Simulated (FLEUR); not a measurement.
## Collinear magnetic orders of 2 ML Ni on Ru(0001), hcp site, 3 substrate layers with FLEUR

Aim: find out whether 2 ML Ni on Ru(0001), hcp site, 3 substrate layers carries moments, and which collinear order costs least.

Program: FLEUR MaX-R8.1. Level of theory: PBE; all-electron FLAPW film, Dirac cores, scalar-relativistic bands. Results are calculated unless marked as measured.

### Step 1. Set-up

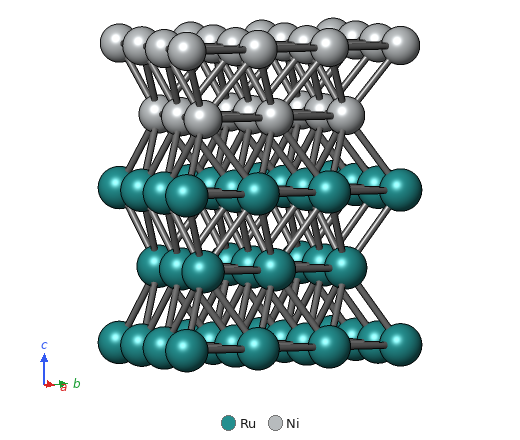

The starting structure, seen from the side, with the c axis up (ruthenium teal, nickel light grey). 3×3×1 cells are drawn. Some periodic images of atoms are drawn too.

The cell holds 5 atoms: 3 Ru and 2 Ni. Its edges and angles: a = 2.706 Å, b = 2.706 Å, c = 22.277 Å, α = 90.0°, β = 90.0°, γ = 120.0°. Pseudomorphic film on a typed substrate lattice, hard-sphere layer spacings, unrelaxed. Vacuum lies along c.

Coordinates:

```xyz
5
Lattice="2.7058 0.0000 0.0000 -1.3529 2.3433 0.0000 0.0000 0.0000 22.2775" Properties=species:S:1:pos:R:3
Ru    0.0000    0.0000    7.0000
Ru    1.3529    0.7811    9.1409
Ru    0.0000    0.0000   11.2819
Ni    1.3529    0.7811   13.3514
Ni    0.0000    0.0000   15.2775
```

### Step 2. Start 1: ferro ++

The parallel start comes first: it shows whether parallel moments hold.

inpgen writes inp.xml from crystal.txt; cutoffs, mixing, functional, smearing and local orbitals are then set in the file. The k list default-1 (kpts.xml, not shown) is a Γ-centred 12×12×1 mesh; where the ranks do not divide the number of points, some are split in two of half the weight.

inp.xml reads:

```
<?xml version="1.0" encoding="UTF-8" standalone="no"?>
<fleurInput fleurInputVersion="0.39">
   <comment>
      Ni2Ru3
   </comment>
   <calculationSetup>
      <cutoffs Kmax="3.68" Gmax="11.0" GmaxXC="11.0" numbands="0"/>
      <scfLoop itmax="120" minDistance="0.00002" maxIterBroyd="15" imix="Anderson" alpha="0.03" precondParam="0.0" spinf="2.0" sdNocoIR="T"/>
      <coreElectrons ctail="T" frcor="F" kcrel="0" coretail_lmax="0"/>
      <xcFunctional name="pbe" relativisticCorrections="F"/>
      <magnetism jspins="2"/>
      <soc l_soc="F" theta="0.0" phi="0.0" spav="F"/>
      <expertModes spex="0" secvar="F"/>
      <geometryOptimization l_f="F" forcealpha="1.0" forcemix="BFGS" epsdisp="0.00001" epsforce="0.00001"/>
      <ldaU l_linMix="F" mixParam="0.05" spinf="1.0"/>
   </calculationSetup>
   <cell>
      <bzIntegration valenceElectrons="78.0" mode="hist" fermiSmearingEnergy="0.00293995">
         <kPointListSelection listName="default-1"/>
         <xi:include xmlns:xi="http://www.w3.org/2001/XInclude" href="kpts.xml"> </xi:include>
      </bzIntegration>
      <xi:include xmlns:xi="http://www.w3.org/2001/XInclude" href="sym.xml"> </xi:include>
      <filmLattice scale="1.0" dVac="21.3" dTilda="23.8">
         <bravaisMatrixFilm>
            <row-1>    5.1132214524806576    -0.0000001170874307</row-1>
            <row-2>   -2.5566106248470737     4.4281797315674236</row-2>
         </bravaisMatrixFilm>
         <vacuumEnergyParameters vacuum="1" spinUp="-.25" spinDown="-.25"/>
         <vacuumEnergyParameters vacuum="2" spinUp="-.25" spinDown="-.25"/>
      </filmLattice>
   </cell>
   <atomSpecies>
      <species name="Ruthenium (Ru)" element="Ru" atomicNumber="44">
         <mtSphere radius="2.43" gridPoints="803" logIncrement="0.016"/>
         <atomicCutoffs lmax="10" lnonsphr="8"/>
         <electronConfig flipSpins="F">
            <coreConfig>(1s1/2) (2s1/2) (2p1/2) (2p3/2) (3s1/2) (3p1/2) (3p3/2) (4s1/2) (3d3/2) (3d5/2)</coreConfig>
            <valenceConfig>(4p1/2) (4p3/2) (5s1/2) (4d3/2) (4d5/2)</valenceConfig>
            <stateOccupation state="(5s1/2)" spinUp="0.500000" spinDown="0.500000"/>
            <stateOccupation state="(4d3/2)" spinUp="1.400000" spinDown="1.400000"/>
            <stateOccupation state="(4d5/2)" spinUp="2.100000" spinDown="2.100000"/>
         </electronConfig>
         <energyParameters s="5" p="5" d="4" f="4"/>
         <lo type="SCLO" l="1" n="4" eDeriv="0"/>
      </species>
      <species name="Nickel (Ni1.000" element="Ni" atomicNumber="28">
         <mtSphere radius="2.23" gridPoints="737" logIncrement="0.017"/>
         <atomicCutoffs lmax="8" lnonsphr="6"/>
         <electronConfig flipSpins="F">
            <coreConfig>(1s1/2) (2s1/2) (2p1/2) (2p3/2)</coreConfig>
            <valenceConfig>(3s1/2) (3p1/2) (3p3/2) (4s1/2) (3d3/2) (3d5/2)</valenceConfig>
            <stateOccupation state="(3d3/2)" spinUp="1.6" spinDown="1.6"/>
            <stateOccupation state="(3d5/2)" spinUp="2.9" spinDown="1.9"/>
         </electronConfig>
         <energyParameters s="4" p="4" d="3" f="4"/>
         <lo type="SCLO" l="0" n="3" eDeriv="0"/>
         <lo type="SCLO" l="1" n="3" eDeriv="0"/>
      </species>
   </atomSpecies>
   <atomGroups>
      <atomGroup species="Ruthenium (Ru)">
         <filmPos label="                   1">.0000000000 .0000000000 -7.8210730570</filmPos>
         <force calculate="T" relaxXYZ="TTT"/>
      </atomGroup>
      <atomGroup species="Ruthenium (Ru)">
         <filmPos label="                   2">-1.000/3.000 1.000/3.000 -3.7752955878</filmPos>
         <force calculate="T" relaxXYZ="TTT"/>
      </atomGroup>
      <atomGroup species="Ruthenium (Ru)">
         <filmPos label="                   3">.0000000000 .0000000000 .2705239797</filmPos>
         <force calculate="T" relaxXYZ="TTT"/>
      </atomGroup>
      <atomGroup species="Nickel (Ni1.000">
         <filmPos label="                   4">-1.000/3.000 1.000/3.000 4.1812499507</filmPos>
         <force calculate="T" relaxXYZ="TTT"/>
      </atomGroup>
      <atomGroup species="Nickel (Ni1.000">
         <filmPos label="                   5">.0000000000 .0000000000 7.8210730570</filmPos>
         <force calculate="T" relaxXYZ="TTT"/>
      </atomGroup>
   </atomGroups>
   <output dos="F" band="F" slice="F">
      <bandDOS minEnergy="-.5*Htr" maxEnergy="0.5*Htr" sigma="0.015" storeEVData="T"/>
      <plotting iplot="0" polar="F">
         <plot TwoD="T" vec1="  1.0  0.0  0.0" vec2="  0.0  1.0  0.0" vec3="  0.0  0.0  1.0" zero="  0.0  0.0 -0.5" file="plot"/>
      </plotting>
      <moessbauerParams electricFieldGradient="F" isomerShift="F" coreHyperfine="F" valenceHyperfine="F"/>
   </output>
</fleurInput>
```

crystal.txt reads:

```
Ni2Ru3
&input film=T cartesian=F /
2.70580026699  -0.00000006196  0.00000000000
-1.35290007984  2.34329179976  0.00000000000
0.00000000000  0.00000000000  1.00000000000
1.8897261246
1.0 1.0 1.0

5
44 0.00000000000  0.00000000000  -7.82107305699
44 0.66666666667  0.33333333333  -3.77529558784
44 0.00000000000  0.00000000000  0.27052397965
28 0.66666666667  0.33333333333  4.18124995071 : 1.000
28 0.00000000000  0.00000000000  7.82107305699 : 1.000

&kpt div1=12 div2=12 div3=1 gamma=T /
```

On the command line:

```
$ OMP_NUM_THREADS=1 inpgen -f crystal.txt > inpgen.log  # inp.xml is then edited as shown
$ OMP_NUM_THREADS=1 mpirun -n 4 fleur_MPI > fleur.log
```

The program printed:

```text
Welcome to FLEUR        (www.flapw.de)
      MaX-Release 8.1          (www.max-centre.eu)

 ========== k-point set info ==========
 Selected k-point list: default-1
 k-point list type: mesh
 0 x 0 x 0
 Number of k points: 20

 ------------Calculation Setup---------------------------
 Number of MPI-tasks      :            4
 Number of PE/node        :            4
 Number of OMP-threads    :            1
 k-points in parallel     :            4
 pe's per k-point         :            1
 No of k-point loops      :            5
 Eigenvalue solver        :       lapack
 Number of basis functions:          507
 Approximate size of matrices (H+S) per k-point:         0.008 GB
 --------------------------------------------------------
 Iteration:     1   Distance:      34.31348495 me/bohr^3
 Iteration:     2   Distance:     118.14481431 me/bohr^3
 Iteration:     3   Distance:      31.72798359 me/bohr^3
 Iteration:     4   Distance:      37.38845041 me/bohr^3
 Iteration:     5   Distance:      32.67062419 me/bohr^3
 Iteration:     6   Distance:      31.61346639 me/bohr^3
 Iteration:     7   Distance:      29.32746230 me/bohr^3
 Iteration:     8   Distance:      21.70270543 me/bohr^3
 Iteration:     9   Distance:      19.66677476 me/bohr^3
 Iteration:    10   Distance:      20.25577264 me/bohr^3
[... 59 iterations left out ...]
 Iteration:    70   Distance:       0.00009214 me/bohr^3
 Iteration:    71   Distance:       0.00010815 me/bohr^3
 Iteration:    72   Distance:       0.00065528 me/bohr^3
 Iteration:    73   Distance:       0.00006766 me/bohr^3
 Iteration:    74   Distance:       0.00010065 me/bohr^3
 Iteration:    75   Distance:       0.00009649 me/bohr^3
 Iteration:    76   Distance:       0.00003571 me/bohr^3
 Iteration:    77   Distance:       0.00003946 me/bohr^3
 Iteration:    78   Distance:       0.00008514 me/bohr^3
 Iteration:    79   Distance:       0.00001960 me/bohr^3

 ********************************************************************
 Run finished successfully
 Stop message:
   all done
 ********************************************************************

--- out.xml (last complete iteration) ---
<iteration numberForCurrentRun="   79" overallNumber="   79">
         [... left out ...]
         <bandgap value="0.0006236553" units="eV"/>
         <sumValenceSingleParticleEnergies value="-89.2339849611" units="Htr"/>
         <FermiEnergy value="-0.1768510183" units="Htr"/>
         <valenceDensity>
            <mtCharges spin="1">
               <mtCharge atomType="1" total="6.1986260" s="0.1762009" p="3.1135515" d="2.8808634" f="0.0213889"/>
               <mtCharge atomType="2" total="6.2618382" s="0.1842941" p="3.1651347" d="2.8698310" f="0.0331294"/>
               <mtCharge atomType="3" total="6.2805702" s="0.1811179" p="3.1513043" d="2.9119570" f="0.0280035"/>
               <mtCharge atomType="4" total="8.6770725" s="1.1879142" p="3.1518568" d="4.3256883" f="0.0090032"/>
               <mtCharge atomType="5" total="8.7432476" s="1.1792236" p="3.0957496" d="4.4618984" f="0.0049091"/>
            </mtCharges>
            <mtCharges spin="2">
               <mtCharge atomType="1" total="6.2173762" s="0.1763553" p="3.1117189" d="2.9011724" f="0.0215007"/>
               <mtCharge atomType="2" total="6.2911660" s="0.1846360" p="3.1655683" d="2.8984762" f="0.0330473"/>
               <mtCharge atomType="3" total="6.2333626" s="0.1812134" p="3.1538130" d="2.8618182" f="0.0283896"/>
               <mtCharge atomType="4" total="8.1867027" s="1.1879939" p="3.1619668" d="3.8247400" f="0.0094065"/>
               <mtCharge atomType="5" total="7.9950545" s="1.1811547" p="3.1073863" d="3.6999135" f="0.0051555"/>
            </mtCharges>
            <spinDependentCharge spin="1" total="39.5831282" interstitial="3.3233929" mtSpheres="36.1613545" vacuum1="0.0347533" vacuum2="0.0636275"/>
            <spinDependentCharge spin="2" total="38.4168720" interstitial="3.3907508" mtSpheres="34.9236621" vacuum1="0.0390667" vacuum2="0.0633924"/>
            <totalCharge value="78.0000002432"/>
         </valenceDensity>
         [... left out ...]
         <allElectronCharges>
            <spinDependentCharge spin="1" total="94.5831282" interstitial="3.3287648" mtSpheres="91.1559715" vacuum1="0.0347533" vacuum2="0.0636386"/>
            <spinDependentCharge spin="2" total="93.4168720" interstitial="3.3961236" mtSpheres="89.9182782" vacuum1="0.0390667" vacuum2="0.0634035"/>
            <totalCharge value="188.0000001642"/>
         </allElectronCharges>
         <magneticMomentsInMTSpheres units="muBohr">
            <globalMagMoment atomType="1" vec="0.00000   0.00000  -0.01875"/>
            <localMagMoment atomType="1" vec="0.00000   0.00000  -0.01875"/>
            <globalMagMoment atomType="2" vec="0.00000   0.00000  -0.02933"/>
            <localMagMoment atomType="2" vec="0.00000   0.00000  -0.02933"/>
            <globalMagMoment atomType="3" vec="0.00000   0.00000   0.04721"/>
            <localMagMoment atomType="3" vec="0.00000   0.00000   0.04721"/>
            <globalMagMoment atomType="4" vec="0.00000   0.00000   0.49037"/>
            <localMagMoment atomType="4" vec="0.00000   0.00000   0.49037"/>
            <globalMagMoment atomType="5" vec="0.00000   0.00000   0.74819"/>
            <localMagMoment atomType="5" vec="0.00000   0.00000   0.74819"/>
         </magneticMomentsInMTSpheres>
         <moessbauerParams unitsHFF="kG" unitsIS="e/bohr^3" unitsEFG="Htr/bohr^2">
         </moessbauerParams>
         <totalEnergy value="   -16637.1552761986" units="Htr">
            <sumOfEigenvalues value="    -9950.3570047047">
               <coreElectrons value="-9861.1230197437"/>
               <valenceElectrons value="-89.2339849611"/>
            </sumOfEigenvalues>
            <densityCoulombPotentialIntegral value="-26497.8510707817"/>
            <densityEffectivePotentialIntegral value="-27186.4893519869"/>
            <chargeDenXCDenIntegral value="-528.5894730870"/>
            <FockExchangeEnergyValence value="0.0000000000"/>
            <FockExchangeEnergyCore value="0.0000000000"/>
            <atomTypeDependentContributions atomType="1">
               <electronNucleiInteractionDifferentMTs value="5470.4974522974"/>
               <MadelungTerm value="-9.6046883428"/>
            </atomTypeDependentContributions>
            <atomTypeDependentContributions atomType="2">
               <electronNucleiInteractionDifferentMTs value="5471.8445773002"/>
               <MadelungTerm value="-7.9122309760"/>
            </atomTypeDependentContributions>
            <atomTypeDependentContributions atomType="3">
               <electronNucleiInteractionDifferentMTs value="5471.4522357988"/>
               <MadelungTerm value="-8.4629240608"/>
            </atomTypeDependentContributions>
            <atomTypeDependentContributions atomType="4">
               <electronNucleiInteractionDifferentMTs value="1823.3451636618"/>
               <MadelungTerm value="-4.5765047871"/>
            </atomTypeDependentContributions>
            <atomTypeDependentContributions atomType="5">
               <electronNucleiInteractionDifferentMTs value="1822.5615160535"/>
               <MadelungTerm value="-5.5153217245"/>
            </atomTypeDependentContributions>
            <tkbTimesEntropy value="0.0055914623"/>
            <freeEnergy value="-16637.1608676609"/>
            <extrapolationTo0K value="-16637.1580719298"/>
         </totalEnergy>
         <densityConvergence units="me/bohr^3">
            <chargeDensity spin="1" distance="0.0000047728"/>
            <chargeDensity spin="2" distance="0.0000174752"/>
            <overallChargeDensity distance="0.0000196024"/>
            <spinDensity distance="0.0000164945"/>
         </densityConvergence>
      </iteration>
```

The job ended after 4.3 min (4 MPI ranks of Arm Neoverse V2, shared host; peak memory 0.48 GiB).

Spin moment in the muffin-tin sphere by atom:

| atom | spin moment in the muffin-tin sphere (μB) |
| --- | --- |
| Ru1 | -0.019 |
| Ru2 | -0.029 |
| Ru3 | 0.047 |
| Ni4 | 0.490 |
| Ni5 | 0.748 |

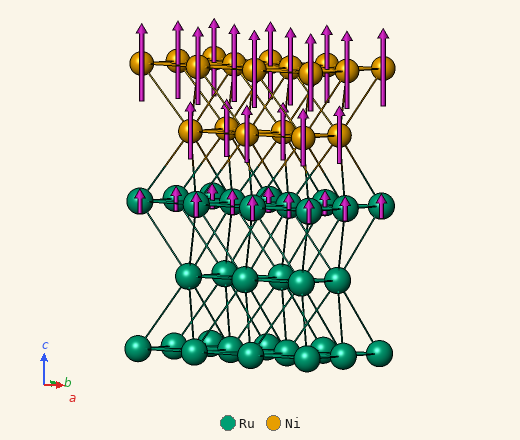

Spin moment in the muffin-tin sphere as arrows, the longest 0.748 μB. Up and down stand for the sign. Arrows give size and sign along the axis of quantisation, drawn up and down the page. Each arrow also spans its atom, so small moments look longer than they are. 3×2×1 cells are drawn. Some periodic images of atoms are drawn too.

Numbers from this step:

* free energy: -452720.2104 eV
* program's band gap on this mesh (in a metal only a level spacing): 6.24e-4 eV
* magnetization: 1.166 μB
* final state: ferromagnetic

After 79 cycles the largest moment stands at 0.748 μB.

### Step 3. Run 2 (antiferro +-)

Reversing part of the moments tests the sign of the couplings between them.

Edit inp.xml of step 2 so:

```diff
@@ -58,2 +58,15 @@
       </species>
+      <species name="Nickel (Ni-1.000" element="Ni" atomicNumber="28">
+         <mtSphere radius="2.23" gridPoints="737" logIncrement="0.017"/>
+         <atomicCutoffs lmax="8" lnonsphr="6"/>
+         <electronConfig flipSpins="F">
+            <coreConfig>(1s1/2) (2s1/2) (2p1/2) (2p3/2)</coreConfig>
+            <valenceConfig>(3s1/2) (3p1/2) (3p3/2) (4s1/2) (3d3/2) (3d5/2)</valenceConfig>
+            <stateOccupation state="(3d3/2)" spinUp="1.6" spinDown="1.6"/>
+            <stateOccupation state="(3d5/2)" spinUp="1.9" spinDown="2.9"/>
+         </electronConfig>
+         <energyParameters s="4" p="4" d="3" f="4"/>
+         <lo type="SCLO" l="0" n="3" eDeriv="0"/>
+         <lo type="SCLO" l="1" n="3" eDeriv="0"/>
+      </species>
    </atomSpecies>
@@ -76,3 +89,3 @@
       </atomGroup>
-      <atomGroup species="Nickel (Ni1.000">
+      <atomGroup species="Nickel (Ni-1.000">
          <filmPos label="                   5">.0000000000 .0000000000 7.8210730570</filmPos>
```

Edit crystal.txt of step 2 so:

```diff
@@ -13,3 +13,3 @@
 28 0.66666666667  0.33333333333  4.18124995071 : 1.000
-28 0.00000000000  0.00000000000  7.82107305699 : 1.000
+28 0.00000000000  0.00000000000  7.82107305699 : -1.000
```

The program printed:

```text
[banner, memory and clock lines left out]
Welcome to FLEUR        (www.flapw.de)
      MaX-Release 8.1          (www.max-centre.eu)

 ========== k-point set info ==========
 Selected k-point list: default-1
 k-point list type: mesh
 0 x 0 x 0
 Number of k points: 20

 [... set-up left out ...]
 Iteration:     1   Distance:      34.33633877 me/bohr^3
 Iteration:     2   Distance:     119.07555910 me/bohr^3
 Iteration:     3   Distance:      31.90284034 me/bohr^3
 Iteration:     4   Distance:      37.57217394 me/bohr^3
 Iteration:     5   Distance:      32.22965906 me/bohr^3
 Iteration:     6   Distance:      31.44152120 me/bohr^3
 Iteration:     7   Distance:      28.03196110 me/bohr^3
 Iteration:     8   Distance:      17.85841717 me/bohr^3
[... lines left out ...]
[... 100 iterations left out ...]
[... lines left out ...]
 Iteration:   115   Distance:       0.16886496 me/bohr^3
 Iteration:   116   Distance:       0.17356290 me/bohr^3
 Iteration:   117   Distance:       0.17494588 me/bohr^3
 Iteration:   118   Distance:       0.17586988 me/bohr^3
 Iteration:   119   Distance:       0.17385160 me/bohr^3
 Iteration:   120   Distance:       0.26398442 me/bohr^3

 ********************************************************************
 Run finished successfully
 Stop message:
   all done
 ********************************************************************

--- out.xml (last complete iteration) ---
<iteration numberForCurrentRun="  120" overallNumber="  120">
         [... left out ...]
         <bandgap value="0.0109471177" units="eV"/>
         <sumValenceSingleParticleEnergies value="-89.3083177493" units="Htr"/>
         <FermiEnergy value="-0.1809176493" units="Htr"/>
         [... left out ...]
         <magneticMomentsInMTSpheres units="muBohr">
            <globalMagMoment atomType="1" vec="0.00000   0.00000  -0.00371"/>
            <globalMagMoment atomType="2" vec="0.00000   0.00000  -0.00638"/>
            <globalMagMoment atomType="3" vec="0.00000   0.00000   0.01371"/>
            <globalMagMoment atomType="4" vec="0.00000   0.00000   0.11443"/>
            <globalMagMoment atomType="5" vec="0.00000   0.00000  -0.05052"/>
         </magneticMomentsInMTSpheres>
         [... left out ...]
         <totalEnergy value="   -16637.1521500029" units="Htr">
            <sumOfEigenvalues value="    -9950.7494129452">
               <coreElectrons value="-9861.4410951959"/>
               <valenceElectrons value="-89.3083177493"/>
            </sumOfEigenvalues>
         [... left out ...]
            <freeEnergy value="-16637.1587897437"/>
            <extrapolationTo0K value="-16637.1554698733"/>
         </totalEnergy>
         <densityConvergence units="me/bohr^3">
            <chargeDensity spin="1" distance="0.1157411914"/>
            <chargeDensity spin="2" distance="0.1765325723"/>
            <overallChargeDensity distance="0.2639844175"/>
            <spinDensity distance="0.1393978920"/>
         </densityConvergence>
      </iteration>
```

It took 6.5 min on 4 MPI ranks; peak memory 0.49 GiB.

The run stopped without converging, so none of its numbers is a property of the system.

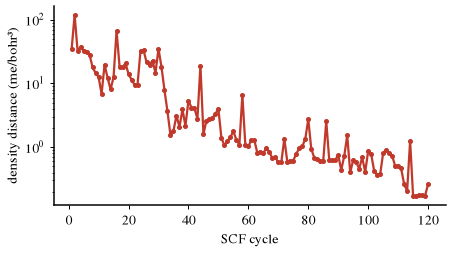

Distance of input and output densities by cycle.

After 120 cycles the density distance stands at 0.26 me/bohr³, above the threshold of 2e-05.

[end of part 1 of 2]

[Logs and program files are shortened in this print: banners, set-up blocks, solver, clock and traceback lines can be left out without a mark of their own.]

[Logs are printed without paths, hosts, clocks, repeated set-up lines and the standing remarks that a program may print on its own settings, such as how far it seeks lower states.]

[Hosts, paths, dates, database ids (printed as entryN), source tags and the programs' standing remarks are cut or masked in the printed files.]

[Where a cell is said to come from a database of computed structures, the database is the Materials Project.]
